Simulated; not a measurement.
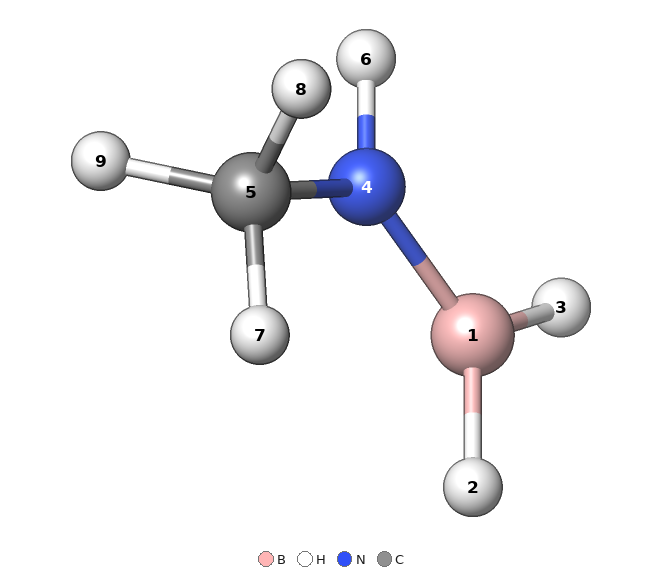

Numbered structure. Computed geometry: PBE0-D4/def2-TZVP optimisation.

Which atoms are bonded, and how long are the bonds?

```json
{"bond": "B1–H2", "length (Å)": "1.199"}
{"bond": "B1–H3", "length (Å)": "1.197"}
{"bond": "B1–N4", "length (Å)": "1.383"}
{"bond": "N4–C5", "length (Å)": "1.444"}
{"bond": "N4–H6", "length (Å)": "1.008"}
{"bond": "C5–H7", "length (Å)": "1.090"}
{"bond": "C5–H8", "length (Å)": "1.094"}
{"bond": "C5–H9", "length (Å)": "1.094"}
```

Time and hardware: the PBE0-D4/def2-TZVP relaxation behind this (9 atoms in its input) took 10 s of wall time on 4 threads of Arm Neoverse V1. The host was shared with other jobs. The program was a development build.
